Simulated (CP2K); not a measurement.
# GFN1-xTB run of SiSbH5SeO2 (SMILES O[Si](O)([SeH])[SbH2])

What is the vertical singlet–triplet gap of SiSbH5SeO2 at GFN1-xTB? 

The calculation is run with CP2K 2026.2.

2 further runs of the same task are left out: 1 that didn't finish, 1 set aside as unsound or not needed.

### 1 The molecule

The species is SiSbH5SeO2 (10 atoms), meant as a singlet with charge 0. As SMILES, `O[Si](O)([SeH])[SbH2]`. Geometry: a rough force-field guess. This is one conformer, not always the lowest.

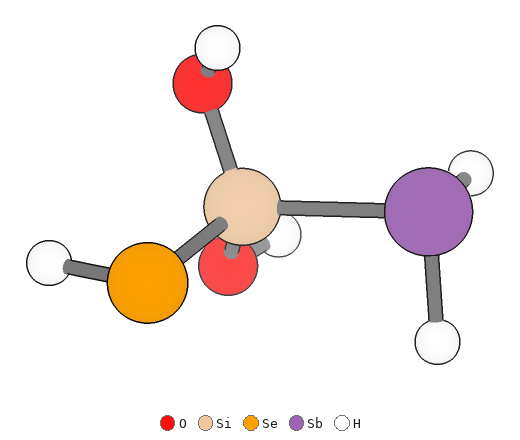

Viewed from a chosen angle; oxygen red, silicon light orange, selenium orange, antimony purple, hydrogen white.

### 2 A single-point energy at GFN1-xTB

calc.inp

```
&GLOBAL
 PROJECT calc
 RUN_TYPE ENERGY
 PRINT_LEVEL MEDIUM
&END GLOBAL

&FORCE_EVAL
 METHOD QS
 &DFT
  # Quickstep
  &QS
   METHOD XTB
   EPS_DEFAULT 1.0E-10
   &XTB
    GFN_TYPE 1
    CHECK_ATOMIC_CHARGES F
   &END XTB
  &END QS
  &POISSON
   PERIODIC NONE
   POISSON_SOLVER ANALYTIC
  &END POISSON
  &SCF
   SCF_GUESS ATOMIC
   EPS_SCF 1.0E-06
   MAX_SCF 150
   ADDED_MOS 2
   &DIAGONALIZATION
    ALGORITHM STANDARD
   &END DIAGONALIZATION
   &MIXING
    METHOD BROYDEN_MIXING
    ALPHA 0.2
    NBUFFER 8
   &END MIXING
  &END SCF
  &PRINT
   &MOMENTS
    PERIODIC F
    REFERENCE COM
    MAX_MOMENT 1
   &END MOMENTS
   &MO ON
    ENERGIES T
    OCCUPATION_NUMBERS T
    NDIGITS 6
    &EACH
     QS_SCF 0
    &END EACH
    ADD_LAST NUMERIC
   &END MO
   &HIRSHFELD OFF
   &END HIRSHFELD
  &END PRINT
 &END DFT
 # atoms, cell and kinds
 &SUBSYS
  # vacuum box
  &CELL
   ABC 19.1 21.1 19.1
   PERIODIC NONE
  &END CELL
  &COORD
   O      8.016450    10.971300    10.183750
   Si     9.458750    10.279800     9.754850
   O     10.072150     9.475100    11.112350
   Se     9.199950     8.792100     8.069050
   Sb    11.083550    12.046100     8.968550
   H      8.203150    11.706400    10.856450
   H     11.001150     9.115600    10.822150
   H      8.202550     7.996900     8.956150
   H     10.672650    13.103100    10.392750
   H      9.855050    12.792500     7.987650
  &END COORD
 &END SUBSYS
&END FORCE_EVAL
```

Started as:

```bash
$ OMP_NUM_THREADS=1 cp2k.psmp -i calc.inp > calc.out 2>&1
```

Log:

```text
CP2K| version string:                                       CP2K version 2026.2
[...]
 GLOBAL| Method name                                                        CP2K
[...]
 GLOBAL| Run type                                                         ENERGY
[...]
                             - Atoms:                                         10
[...]
                             - Spherical basis functions:                     45
[...]
 Number of electrons:                                                         32
[...]
     1 NoMix/Diag. 0.20E+00    0.0     0.92642735       -19.7082331848 -1.97E+01
[...]
    67 Broy./Diag. 0.20E+00    0.0     0.00000019       -19.9661476436 -4.75E-07
  *** SCF run converged in    67 steps ***
[...]
 TB_DIPOLE| Moment [Debye]          2.58950995      -0.27074534      -0.86964996
 TB_DIPOLE| Derivative [a.u.]       0.00000000       0.00000000       0.00000000
[...]
 ENERGY| Total FORCE_EVAL ( QS ) energy [hartree]            -19.966147643571762
[...]
```

Run time: 0.4 s. Hardware: 1 thread of Arm Neoverse V1, shared host.

### 3 The triplet

mol.inp

```
&force_eval
    method QS
    &dft
        charge 0
        multiplicity 3
        lsd T
        &qs
            method XTB
            eps_default 1.0E-10
            &xtb
                gfn_type 1
                check_atomic_charges F
            &end xtb
        &end qs
        &poisson
            periodic NONE
            poisson_solver ANALYTIC
        &end poisson
        &scf
            scf_guess ATOMIC
            eps_scf 1.0E-06
            max_scf 40
            &ot ON
                minimizer DIIS
                preconditioner FULL_SINGLE_INVERSE
            &end ot
            &outer_scf
                eps_scf 1.0E-06
                max_scf 10
            &end outer_scf
        &end scf
        &print
            &moments
                periodic F
                reference COM
                max_moment 1
            &end moments
            &mo_cubes
                nlumo 1
                nhomo -1
                write_cube F
            &end mo_cubes
            &hirshfeld OFF
            &end hirshfeld
        &end print
    &end dft
    &subsys
        &cell
            abc [angstrom] 19.1 21.1 19.1
            periodic NONE
        &end cell
        &coord
            O      8.016450    10.971300    10.183750
            Si     9.458750    10.279800     9.754850
            O     10.072150     9.475100    11.112350
            Se     9.199950     8.792100     8.069050
            Sb    11.083550    12.046100     8.968550
            H      8.203150    11.706400    10.856450
            H     11.001150     9.115600    10.822150
            H      8.202550     7.996900     8.956150
            H     10.672650    13.103100    10.392750
            H      9.855050    12.792500     7.987650
        &end coord
    &end subsys
&end force_eval

&global
    project_name mol
    run_type ENERGY
    print_level MEDIUM
&end global
```

Started as:

```bash
$ OMP_NUM_THREADS=1 cp2k.psmp -i mol.inp > mol.out 2>&1
```

Log:

```text
CP2K| version string:                                       CP2K version 2026.2
[...]
 GLOBAL| Method name                                                        CP2K
[...]
 GLOBAL| Run type                                                         ENERGY
[...]
                             - Atoms:                                         10
[...]
                             - Spherical basis functions:                     45
[...]
 Number of electrons:                                                         17
[...]
     1 OT DIIS     0.80E-01    0.0     0.05513577       -19.5327734094 -1.95E+01
[...]
     5 OT DIIS     0.80E-01    0.0     0.00000076       -19.8107864582 -5.46E-10
  *** SCF run converged in     5 steps ***
[...]
 TB_DIPOLE| Moment [Debye]          1.86224691      -1.26617428      -0.88930149
 TB_DIPOLE| Derivative [a.u.]       0.00000000       0.00000000       0.00000000
[...]
 ENERGY| Total FORCE_EVAL ( QS ) energy [hartree]            -19.810786458219020
[...]
```

Wall time 1.1 s (1 thread of Arm Neoverse V1, shared host).

### 4 What came out

At GFN1-xTB:

| quantity | value |
| --- | --- |
| singlet: total energy | -19.96615 Eh |
| singlet: dipole moment (from atomic charges alone) | 2.75 D |
| singlet: HOMO energy | -9.98 eV |
| singlet: LUMO energy | -5.87 eV |
| singlet: HOMO–LUMO gap | 4.11 eV |
| singlet: dispersion energy | -12.34 kJ/mol |
| triplet: total energy | -19.81079 Eh |
| triplet: dipole moment (from atomic charges alone) | 2.42 D |
| triplet: HOMO energy (highest over α and β) | -5.66 eV |
| triplet: dispersion energy | -12.34 kJ/mol |
| vertical energy of the triplet above the singlet | 4.228 eV |

**Reading.** The method runs without spin polarisation, so open shells lack the exchange term that lowers high spin: such gaps come out too high and can have the wrong sign. At this shape the triplet lies 4.23 eV (408 kJ/mol) above the singlet. The dipole (singlet) comes from point charges on the atoms alone, without atomic dipoles, so it is partial. The dipole (triplet) comes from point charges on the atoms alone, without atomic dipoles, so it is partial.
